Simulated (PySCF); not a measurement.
## Electronic structure of C2H10OPSi2 (SMILES CCO[SiH2][SiH2][PH]) (doublet) in real space

```xyz
16

C    -2.6576   -0.4596   -0.2430
C    -1.8223    0.8101   -0.2406
O    -0.5143    0.5910    0.2061
Si    0.6716   -0.3023   -0.4319
Si    2.3580    0.2430    1.0501
P     4.1095   -1.0277    0.6049
H    -2.6413   -0.9150    0.7438
H    -3.6846   -0.2268   -0.5104
H    -2.2551   -1.1696   -0.9610
H    -2.2607    1.5496    0.4377
H    -1.7916    1.2380   -1.2495
H     0.3255   -1.7311   -0.4954
H     0.9074    0.0758   -1.8369
H     2.7418    1.6636    0.9829
H     2.0369   -0.0151    2.4600
H     4.4691   -0.3148   -0.5283
```

Geometry: GFN2-xTB.

The calculation used UKS B3LYP, pcH-1 on C H O P Si, non-relativistic, mean-field spin-orbit, GIAO in PySCF 2.14.0, density-fitted response routines.

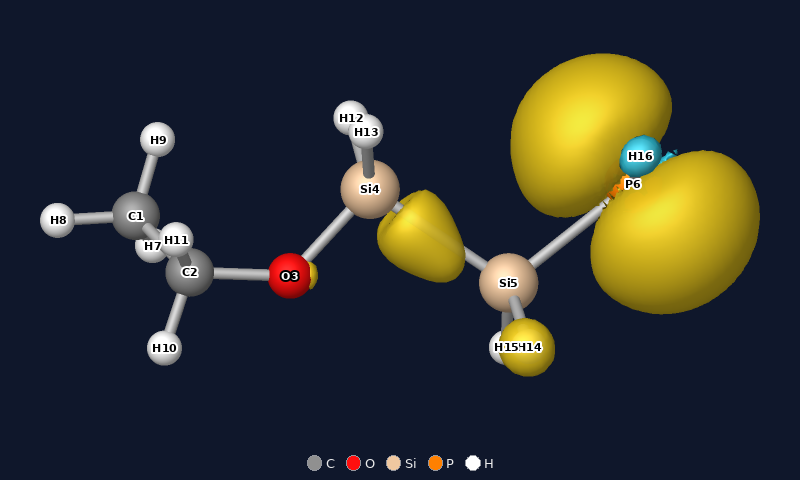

Figure 1. Isosurfaces of the spin density at +0.015 (yellow) and −0.015 e/Å³ (cyan), seen across its widest extent.

Describe the spin distribution.

Answer. The unpaired spin (1 electron) lies mostly on P6 (about 0.8), in electrons by Hirshfeld's partition.

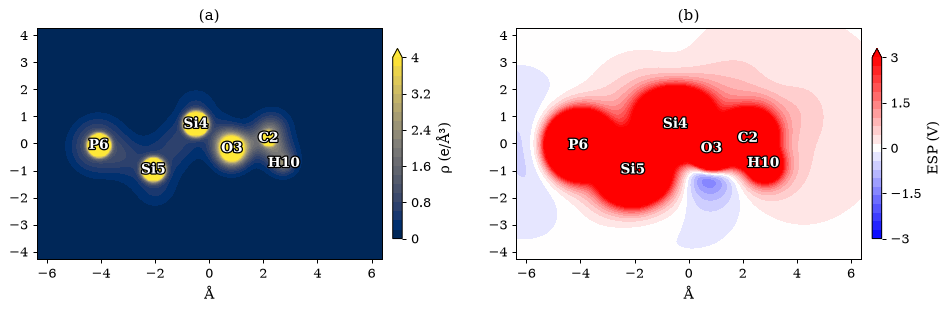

Figure 2. (a) electron density; (b) electrostatic potential on the plane of atoms C2, O3 and Si4.

What do the fields say about this system?

Answer. Atoms in the plane: C, O, Si, P and H.
C–O (1.40 Å): ρ at the midpoint is about 2 e/Å³, with its minimum of 1.7 e/Å³ about 0.5 Å from C.
Si–O (1.62 Å): ρ is about 1.2 e/Å³ halfway.
Si–P (2.21 Å): ρ at the midpoint is about 0.78 e/Å³.
Si–Si (2.31 Å): ρ is about 0.68 e/Å³ halfway.
C–H (1.10 Å): ρ is about 2 e/Å³ halfway.
In this plane, outside the dense part of the molecule, the potential is most negative (−1.5 V) near O3.

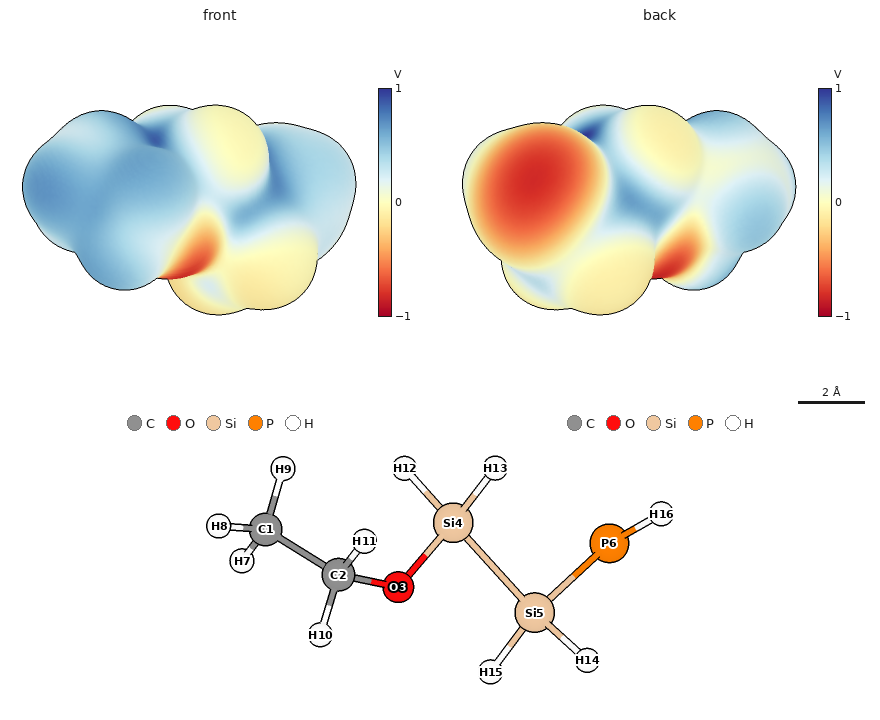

Figure 3. The molecular electrostatic potential painted on the density surface at 0.001 e/bohr³, seen from the front and from behind; red is negative and blue positive. The bare structure is drawn below in the same view.

Which sites attract a positive test charge, and which a negative one?

Answer. A positive charge is drawn to the negative regions and a negative charge to the positive ones. The most negative region (about −0.8 V, or −18 kcal/mol for a unit charge) lies over O3 and P6, the most positive (about +0.9 V, or +21 kcal/mol for a unit charge) over Si4 and H9.

Cost: the PySCF run behind this (16 atoms in its input) took 75 s on one thread of Arm Neoverse V2, with a peak memory of 1 GiB. The host was shared with other jobs, which can slow a run.
